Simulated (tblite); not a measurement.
# Run report: C₆H₁₁FOSi, frequency calculation

- system: C₆H₁₁FOSi
- method: GFN2-xTB harmonic vibrations, gas phase (tblite 0.8.0)

It belongs to a series of runs on one base structure; here: H on C replaced by CH2OH.

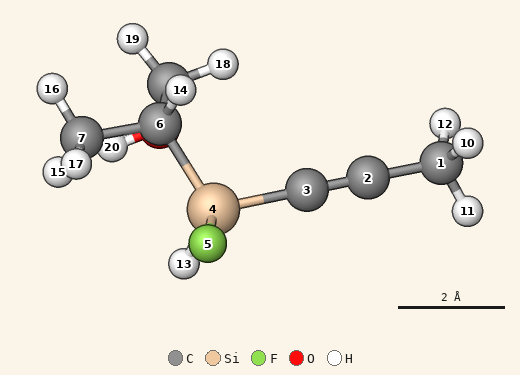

Figure 1. The input geometry (ball-and-stick view, seen at a tilt; atoms are numbered from 1 in the order of the input).

**Summary**

```csv
quantity,value
outcome,converged
total energy,−788.4899 eV
zero-point energy,96.8460 kcal/mol
hardware,"1 CPU thread, shared host"
wall time,1.5 s
peak memory,0.18 GiB
```

**The input**
```
{"job": {"kind": "ir", "xc": "GFN2-xTB", "basis": "xTB"}, "charge": 0, "multiplicity": 1}
C      3.793188     1.592400    -0.218819
C      2.665661     0.693566    -0.285886
C      1.727259    -0.060895    -0.341253
Si     0.286855    -1.195245    -0.468015
F      0.672628    -2.580734     0.286536
C     -1.203050    -0.489671     0.496653
C     -2.414976    -1.421027     0.434334
C     -1.541482     0.894229    -0.056459
O     -1.601509     0.904154    -1.465567
H      4.274439     1.516514     0.755869
H      4.516300     1.334721    -0.992311
H      3.459199     2.618305    -0.372024
H     -0.010976    -1.619718    -1.828083
H     -0.932898    -0.363308     1.550160
H     -2.729238    -1.598166    -0.593949
H     -3.257524    -0.996168     0.980874
H     -2.172764    -2.384733     0.876146
H     -0.749045     1.601659     0.198064
H     -2.486478     1.263756     0.370254
H     -2.300738     0.301039    -1.739256
```

The first line tells a small driver script what to run in tblite; the rest is the geometry in Å.

Launch command:
```bash
OMP_NUM_THREADS=1 python <driver script> task.json out
```

**Output**
```
mode    cm-1     km/mol
  1      11.9      0.01
  2      22.7      2.34
  3      54.8      1.73
  4      81.0      1.97
  5     101.5      2.59
  6     139.7      4.26
  7     192.0      4.55
  8     210.7      5.93
  9     223.6     14.14
 10     250.0     29.77
 11     279.2      6.42
 12     315.9      9.64
 13     325.2      4.68
 14     333.4     64.58
 15     399.1    132.39
 16     526.1     13.02
 17     568.7     36.19
 18     655.4    223.16
 19     685.2    122.06
 20     700.8    106.06
 21     783.6    258.76
 22     904.3     43.00
 23     956.6      5.87
 24    1007.6      7.03
 25    1013.6      6.98
 26    1014.8      6.22
 27    1030.8     67.49
 28    1083.3     21.28
 29    1117.7      7.91
 30    1133.6     26.57
 31    1188.8     26.09
 32    1230.1     14.54
 33    1301.7      1.37
 34    1316.5     18.21
 35    1352.8     49.58
 36    1380.7      3.19
 37    1419.8      0.29
 38    1445.0      7.37
 39    1445.9      7.61
 40    1486.3      1.44
 41    1508.6      1.89
 42    1511.9      3.49
 43    2312.6    298.22
 44    2328.2    249.69
 45    2861.4     98.79
 46    2934.1     40.74
 47    2984.3     33.82
 48    2994.9     62.74
 49    3005.5     53.04
 50    3005.9     17.67
 51    3006.4     18.72
 52    3012.2     17.68
 53    3039.2     23.90
 54    3549.1     11.66
```

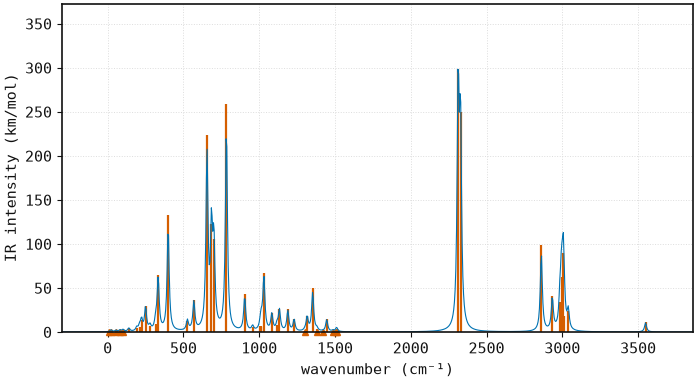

Figure 2. Harmonic infrared spectrum, unscaled: sticks (degenerate modes added up, dark ones marked on the axis) with a Lorentzian envelope of 16 cm⁻¹ full width, scaled to the tallest stick. 54 modes from 12 to 3549 cm⁻¹, none imaginary. The strongest line is at 2313 cm⁻¹ (298 km/mol).

Hardware used: one thread of Arm Neoverse N1. The machine was shared with other jobs.
